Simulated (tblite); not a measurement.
## Geometry relaxation, with input and output: C4H14ClPSi2

The run: geometry relaxation of C4H14ClPSi2, SMILES CC(C)(C)[SiH2]P[SiH2]Cl. Method and program: GFN2-xTB geometry optimisation, gas phase (tblite 0.8.0).

It belongs to a series of runs on one base structure; here: H on Si replaced by tBu.

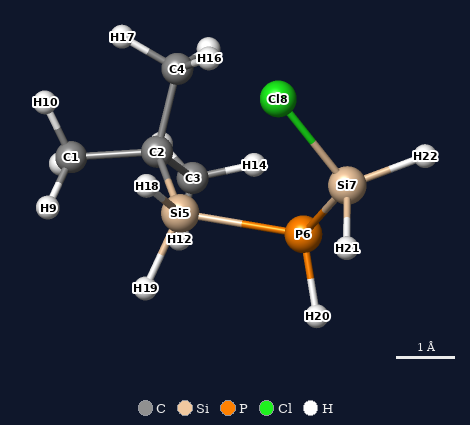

The structure as given in the input (ball-and-stick view, seen at a tilt; atoms are numbered from 1 in the order of the input). Bond lengths as drawn: Cl–Si 2.09 Å, C–C 1.50 to 1.52 Å, C–H 1.10 to 1.14 Å, C–Si 1.85 Å, H–P 1.46 Å, H–Si 1.47 to 1.48 Å and P–Si 2.20 to 2.22 Å.

**Input file**
```
{"job": {"kind": "relax", "xc": "GFN2-xTB", "basis": "xTB"}, "charge": 0, "multiplicity": 1}
C     -2.199700    -0.454600     1.030600
C     -1.112800     0.126300     0.134800
C     -1.716700     0.187700    -1.236200
C     -0.830800     1.539100     0.591100
Si     0.354300    -1.001800     0.248100
P      1.876400    -0.607400    -1.294400
Si     3.790300     0.069000    -0.392500
Cl     3.552700     0.866500     1.519900
H     -1.998300    -1.509100     1.252500
H     -2.310600     0.193800     1.920400
H     -3.174300    -0.406400     0.477900
H     -1.934600    -0.831700    -1.605100
H     -2.721300     0.695600    -1.060000
H     -1.132600     0.799500    -1.947700
H     -1.235600     2.233100    -0.178900
H      0.235100     1.715400     0.817700
H     -1.405800     1.691100     1.546900
H      0.952900    -1.026300     1.587700
H     -0.133700    -2.372600    -0.002000
H      2.092900    -1.829800    -2.060000
H      4.637600    -1.132700    -0.259900
H      4.404400     1.074400    -1.283800
```

The first line tells a small driver script what to run in tblite; the rest is the geometry in Å.

Hardware: 1 CPU thread, shared host.

Command:
```bash
OMP_NUM_THREADS=1 python <driver script> task.json out
```

**Log**
```
step      E/eV     max force
  0    -714.13094    1.754
  1    -714.38935    1.173
  2    -714.57477    0.908
  3    -714.67066    0.958
  4    -714.82296    0.706
  5    -714.86719    0.567
  6    -714.90678    0.379
  7    -714.93212    0.433
  8    -714.95476    0.351
  9    -714.96933    0.301
 10    -714.98014    0.181
 11    -714.98958    0.247
 12    -714.99870    0.251
 13    -715.00703    0.273
 14    -715.01376    0.189
 15    -715.01880    0.189
 16    -715.02277    0.172
 17    -715.02586    0.124
 18    -715.02872    0.126
 19    -715.03215    0.166
 20    -715.03670    0.232
 21    -715.04277    0.305
 22    -715.05053    0.283
 23    -715.05917    0.187
 24    -715.06683    0.182
 25    -715.07382    0.218
 26    -715.08257    0.272
 27    -715.09338    0.260
 28    -715.10608    0.210
 29    -715.12066    0.242
 30    -715.13519    0.276
 31    -715.14944    0.345
 32    -715.14030    0.832
 33    -715.17387    0.299
 34    -715.18360    0.209
 35    -715.20366    0.316
 36    -715.21014    0.285
 37    -715.22262    0.212
 38    -715.23309    0.220
 39    -715.23937    0.205
 40    -715.24569    0.169
 41    -715.25066    0.141
 42    -715.25376    0.185
 43    -715.25742    0.181
 44    -715.26336    0.163
 45    -715.26990    0.196
 46    -715.27553    0.199
 47    -715.27990    0.167
 48    -715.28296    0.128
 49    -715.28540    0.114
 50    -715.28829    0.161
 51    -715.29226    0.180
 52    -715.29677    0.141
 53    -715.30076    0.107
 54    -715.30365    0.108
 55    -715.30676    0.112
 56    -715.30948    0.098
 57    -715.31178    0.100
 58    -715.31406    0.135
 59    -715.31687    0.132
 60    -715.31991    0.127
 61    -715.32233    0.118
 62    -715.32382    0.142
 63    -715.32516    0.077
 64    -715.32648    0.065
 65    -715.32763    0.063
 66    -715.32876    0.076
 67    -715.32969    0.076
 68    -715.33067    0.062
 69    -715.33171    0.055
 70    -715.33263    0.050
 71    -715.33329    0.046
 72    -715.33379    0.043
 73    -715.33423    0.046
 74    -715.33474    0.050
 75    -715.33536    0.056
 76    -715.33592    0.051
 77    -715.33635    0.041
 78    -715.33672    0.042
 79    -715.33718    0.051
 80    -715.33788    0.069
 81    -715.33885    0.074
 82    -715.33978    0.065
 83    -715.34032    0.048
 84    -715.34057    0.061
 85    -715.34085    0.038
 86    -715.34132    0.029
 87    -715.34182    0.056
 88    -715.34243    0.071
 89    -715.34296    0.066
 90    -715.34352    0.051
 91    -715.34416    0.055
 92    -715.34488    0.069
 93    -715.34548    0.054
 94    -715.34589    0.047
 95    -715.34626    0.056
 96    -715.34676    0.054
 97    -715.34742    0.073
 98    -715.34802    0.060
 99    -715.34837    0.036
100    -715.34858    0.033
101    -715.34881    0.047
102    -715.34920    0.065
103    -715.34973    0.063
104    -715.35022    0.045
105    -715.35055    0.036
106    -715.35080    0.049
107    -715.35114    0.069
108    -715.35177    0.081
109    -715.35288    0.087
110    -715.35414    0.077
111    -715.35484    0.049
112    -715.35516    0.048
113    -715.35539    0.055
114    -715.35565    0.054
115    -715.35597    0.042
116    -715.35618    0.032
117    -715.35640    0.036
118    -715.35664    0.037
119    -715.35694    0.045
120    -715.35721    0.043
121    -715.35740    0.028
122    -715.35753    0.031
123    -715.35765    0.034
124    -715.35783    0.035
125    -715.35808    0.040
126    -715.35833    0.038
127    -715.35853    0.027
128    -715.35867    0.023
129    -715.35880    0.027
130    -715.35898    0.029
131    -715.35920    0.030
132    -715.35941    0.030
133    -715.35957    0.031
134    -715.35971    0.027
135    -715.35990    0.037
136    -715.36017    0.041
137    -715.36057    0.045
138    -715.36086    0.032
139    -715.36110    0.029
140    -715.36127    0.032
141    -715.36143    0.033
142    -715.36158    0.036
143    -715.36172    0.029
144    -715.36183    0.019
145    -715.36193    0.021
146    -715.36203    0.025
147    -715.36214    0.022
148    -715.36223    0.020
149    -715.36232    0.017
150    -715.36239    0.021
151    -715.36250    0.027
152    -715.36265    0.029
153    -715.36288    0.043
154    -715.36315    0.047
155    -715.36342    0.034
156    -715.36364    0.027
157    -715.36384    0.031
158    -715.36406    0.036
159    -715.36435    0.054
160    -715.36473    0.072
161    -715.36526    0.063
162    -715.36569    0.037
163    -715.36600    0.038
164    -715.36642    0.044
165    -715.36685    0.055
166    -715.36729    0.048
167    -715.36763    0.036
168    -715.36788    0.035
169    -715.36809    0.041
170    -715.36831    0.045
171    -715.36853    0.043
172    -715.36875    0.042
173    -715.36899    0.046
174    -715.36922    0.046
175    -715.36943    0.037
176    -715.36959    0.023
177    -715.36969    0.022
178    -715.36977    0.024
179    -715.36985    0.022
180    -715.36992    0.018
181    -715.36997    0.013
182    -715.37001    0.012
183    -715.37004    0.013
184    -715.37007    0.014
185    -715.37009    0.012
186    -715.37011    0.009
```

**Trajectory as extended XYZ (Å, eV, eV/Å), 5 of the 187 frames kept, from step=0 to step=186**
```
22
Properties=species:S:1:pos:R:3:forces:R:3 step=0 energy=-714.13094
C    -2.1997   -0.4546    1.0306   -1.1020  -0.1390   0.0170
C    -1.1128    0.1263    0.1348   -0.4700   0.2310   0.2960
C    -1.7167    0.1877   -1.2362   -1.3820   0.4170  -0.6930
C    -0.8308    1.5391    0.5911   -0.3270   0.9780   0.7460
Si    0.3543   -1.0018    0.2481    0.9240  -1.4680   0.2600
P     1.8764   -0.6074   -1.2944   -0.0830   0.1250  -1.4920
Si    3.7903    0.0690   -0.3925    0.2740  -0.4160   0.4790
Cl    3.5527    0.8665    1.5199    0.0460  -0.2900  -0.9150
H    -1.9983   -1.5091    1.2525   -0.3140   0.4390   0.3700
H    -2.3106    0.1938    1.9204   -0.0280  -1.0780  -0.1560
H    -3.1743   -0.4064    0.4779    0.6190  -0.2020   0.7290
H    -1.9346   -0.8317   -1.6051    0.2650   0.6270  -0.1650
H    -2.7213    0.6956   -1.0600    1.0280  -0.3780  -0.8290
H    -1.1326    0.7995   -1.9477   -0.2340  -0.6460   0.2210
H    -1.2356    2.2331   -0.1789    0.6390  -0.0970   0.7830
H     0.2351    1.7154    0.8177   -0.5280   0.1970  -0.3520
H    -1.4058    1.6911    1.5469    0.7890   0.4610  -0.9000
H     0.9529   -1.0263    1.5877   -0.0730   0.1120   0.0500
H    -0.1337   -2.3726   -0.0020    0.0470   0.0210  -0.0180
H     2.0929   -1.8298   -2.0600    0.0470   0.9380   1.1990
H     4.6376   -1.1327   -0.2599    0.0650   0.3150   0.0810
H     4.4044    1.0744   -1.2838   -0.2010  -0.1470   0.2870
22
Properties=species:S:1:pos:R:3:forces:R:3 step=46 energy=-715.27553
C    -2.3132   -0.4227    1.0690    0.1380   0.0270  -0.0700
C    -1.1844    0.0585    0.1607    0.0370   0.0530  -0.1050
C    -1.6727    0.0243   -1.2886   -0.0400   0.0160  -0.0600
C    -0.7953    1.4920    0.5402   -0.0210  -0.0010   0.0040
Si    0.3782   -1.0564    0.2951   -0.1050   0.0150   0.0560
P     1.6979   -0.1714   -1.2893    0.1630   0.0520  -0.0120
Si    3.6922    0.0892   -0.3289    0.0150  -0.0600  -0.1010
Cl    3.4468    1.0848    1.3991   -0.0010   0.0810   0.0640
H    -2.6808   -1.3862    0.7301   -0.0660  -0.0550   0.0150
H    -1.9544   -0.5377    2.0839   -0.0120   0.0100   0.1980
H    -3.1375    0.2890    1.0687   -0.0050  -0.0280  -0.0240
H    -2.0979   -0.9467   -1.5338    0.0170  -0.0510   0.0200
H    -2.4390    0.7769   -1.4603   -0.0730   0.0480   0.0370
H    -0.8568    0.2182   -1.9834    0.0480   0.0640  -0.0140
H    -1.5323    2.2054    0.1686   -0.0020  -0.0410   0.0600
H     0.1749    1.7718    0.1223   -0.0710  -0.0420  -0.0520
H    -0.7374    1.5910    1.6223    0.0470   0.0140   0.0010
H     0.9847   -1.0353    1.6332   -0.0420   0.0360  -0.0190
H     0.0640   -2.4529   -0.0175    0.0030  -0.0640  -0.0410
H     2.0379   -1.3461   -1.9209    0.0000  -0.0590   0.0000
H     4.4298   -1.1347   -0.0174   -0.0310  -0.0340   0.0160
H     4.4848    0.9083   -1.2460    0.0010   0.0200   0.0310
22
Properties=species:S:1:pos:R:3:forces:R:3 step=93 energy=-715.34548
C    -2.2287   -0.4455    1.1027   -0.0080   0.0070  -0.0080
C    -1.1784    0.0813    0.1295    0.0120  -0.0110  -0.0150
C    -1.7458    0.0726   -1.2898   -0.0070   0.0090  -0.0120
C    -0.7994    1.5136    0.5064    0.0040  -0.0100  -0.0060
Si    0.3787   -1.0369    0.1781    0.0120  -0.0170  -0.0110
P     1.7782   -0.2013   -1.3756   -0.0420   0.0190   0.0230
Si    3.6785    0.0478   -0.2425    0.0450   0.0240   0.0170
Cl    3.3424    1.2479    1.3405   -0.0170   0.0090  -0.0060
H    -2.5068   -1.4674    0.8560    0.0050  -0.0130   0.0010
H    -1.8518   -0.4331    2.1225   -0.0070   0.0050   0.0090
H    -3.1271    0.1686    1.0600   -0.0110   0.0200   0.0220
H    -2.0749   -0.9266   -1.5705   -0.0020   0.0110   0.0040
H    -2.5963    0.7484   -1.3736   -0.0090   0.0030   0.0230
H    -0.9847    0.3964   -2.0000   -0.0170  -0.0010  -0.0260
H    -1.6686    2.1698    0.4576   -0.0060  -0.0230  -0.0030
H    -0.0489    1.8987   -0.1843    0.0260   0.0010   0.0230
H    -0.3965    1.5591    1.5172    0.0060  -0.0020  -0.0260
H     0.9591   -1.0782    1.5276   -0.0040   0.0090  -0.0090
H     0.0330   -2.4145   -0.1964    0.0100  -0.0120  -0.0090
H     2.1420   -1.4171   -1.9164    0.0060  -0.0010   0.0080
H     4.2529   -1.1950    0.2737    0.0050   0.0010   0.0030
H     4.6326    0.7309   -1.1155   -0.0020  -0.0300  -0.0020
22
Properties=species:S:1:pos:R:3:forces:R:3 step=140 energy=-715.36127
C    -2.1556   -0.4474    1.1506    0.0070   0.0090  -0.0070
C    -1.1637    0.0518    0.1028   -0.0090   0.0020  -0.0140
C    -1.8395    0.0809   -1.2693   -0.0090  -0.0010   0.0020
C    -0.7138    1.4684    0.4603    0.0020  -0.0140  -0.0120
Si    0.3585   -1.1126    0.0373   -0.0050   0.0180  -0.0260
P     1.8054   -0.1539   -1.3914    0.0030  -0.0070   0.0020
Si    3.6139    0.1124   -0.1169    0.0010   0.0180   0.0040
Cl    3.2695    1.6467    1.1383   -0.0120  -0.0130  -0.0020
H    -2.4832   -1.4587    0.9214   -0.0080  -0.0040  -0.0030
H    -1.7012   -0.4538    2.1384    0.0000  -0.0070   0.0100
H    -3.0333    0.1969    1.1854   -0.0040   0.0050  -0.0110
H    -2.2153   -0.9042   -1.5408    0.0160  -0.0030   0.0100
H    -2.6810    0.7737   -1.2679    0.0090   0.0090   0.0120
H    -1.1357    0.4046   -2.0365    0.0010  -0.0120   0.0200
H    -1.5624    2.1523    0.4446    0.0140   0.0050   0.0210
H     0.0220    1.8270   -0.2604    0.0060   0.0070   0.0000
H    -0.2640    1.5005    1.4511   -0.0100  -0.0020  -0.0020
H     0.9180   -1.3198    1.3824   -0.0060   0.0010  -0.0080
H    -0.0101   -2.4278   -0.5017    0.0010  -0.0080   0.0090
H     2.2615   -1.3369   -1.9348    0.0060  -0.0120  -0.0030
H     3.9648   -1.0540    0.6966    0.0030   0.0150   0.0040
H     4.7350    0.4731   -0.9825   -0.0030  -0.0050  -0.0050
22
Properties=species:S:1:pos:R:3:forces:R:3 step=186 energy=-715.37011
C    -2.1293   -0.4425    1.1537    0.0000   0.0020  -0.0030
C    -1.1348    0.0285    0.0955    0.0010   0.0050  -0.0040
C    -1.8422    0.1338   -1.2558    0.0000  -0.0020   0.0000
C    -0.5977    1.4070    0.4788    0.0010   0.0060   0.0040
Si    0.3164   -1.2172   -0.0399   -0.0010   0.0020   0.0030
P     1.8135   -0.3128   -1.4476   -0.0020  -0.0040  -0.0030
Si    3.5030    0.2286   -0.0966   -0.0020   0.0090   0.0010
Cl    3.0199    1.8990    0.9138    0.0040   0.0020  -0.0060
H    -2.5317   -1.4201    0.8977   -0.0010  -0.0010  -0.0020
H    -1.6524   -0.5171    2.1281    0.0000   0.0030   0.0040
H    -2.9599    0.2580    1.2344   -0.0040   0.0010  -0.0030
H    -2.2854   -0.8198   -1.5366    0.0020   0.0020  -0.0060
H    -2.6365    0.8793   -1.2143    0.0050  -0.0040   0.0010
H    -1.1391    0.4298   -2.0340   -0.0010  -0.0050   0.0060
H    -1.4067    2.1365    0.5170    0.0000  -0.0040   0.0040
H     0.1308    1.7516   -0.2562   -0.0020  -0.0040   0.0070
H    -0.1151    1.3847    1.4543    0.0030  -0.0040  -0.0040
H     0.8704   -1.5146    1.2912   -0.0030  -0.0010   0.0010
H    -0.1284   -2.4851   -0.6317   -0.0030  -0.0010   0.0010
H     2.3852   -1.5157   -1.8093   -0.0020   0.0060  -0.0010
H     3.8438   -0.7903    0.8982    0.0030  -0.0060   0.0030
H     4.6660    0.5177   -0.9335    0.0020   0.0000  -0.0010
```

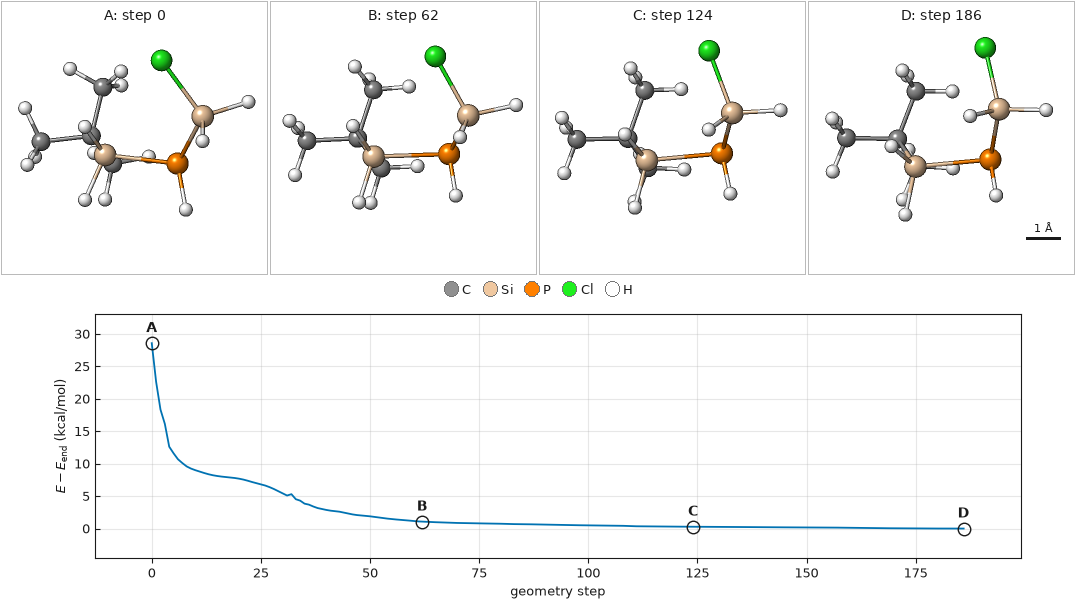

Frames of the relaxation (ball-and-stick view, seen at a tilt) above the curves, on which the letters mark them (steps are counted from 0).

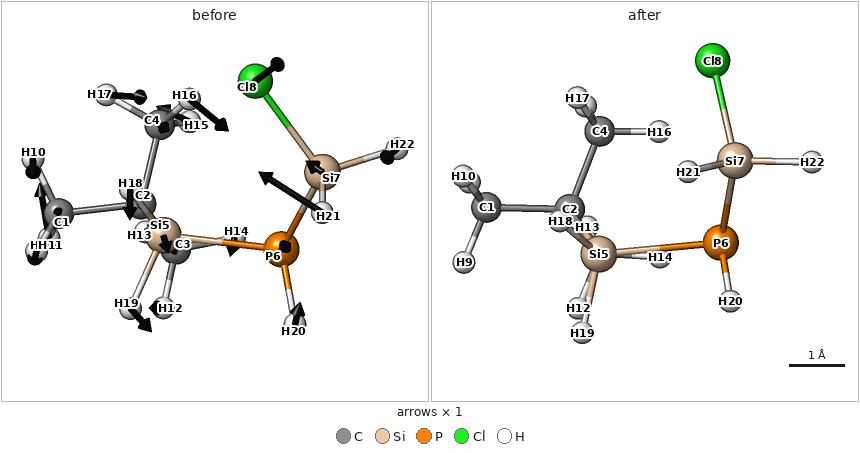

Before (left) and after (right) the relaxation, at one scale (ball-and-stick view, seen at a tilt). The black arrows give the displacements, at true length. Over 186 geometry steps the energy falls by 28.6 kcal/mol. The largest force component goes from 1.5 to 0.009 eV/Å. The atom that moves furthest after the best rigid fit is H21 (1.42 Å). Largest moves by element: H 1.42 Å, Cl 1.31 Å, Si 0.42 Å, P 0.33 Å, C 0.30 Å. Among the contacts that change: P6–H20 1.459 → 1.380 Å, Si7–Cl8 2.086 → 2.011 Å, C2–Si5 1.854 → 1.917 Å, C3–H13 1.139 → 1.090 Å. Among the angles that change: Si7–P6–H20 109.9° → 93.2°, Si5–P6–H20 108.7° → 95.1°, Si5–P6–Si7 111.4° → 102.9°. (Atoms are counted from 1 in the order of the input.)

**Results in brief**

```tsv
quantity	value
outcome	converged
total energy	−715.3701 eV
wall time	4.5 s
peak memory	0.18 GiB
```

Hardware: one thread of Arm Neoverse N1. The machine was shared with other jobs.
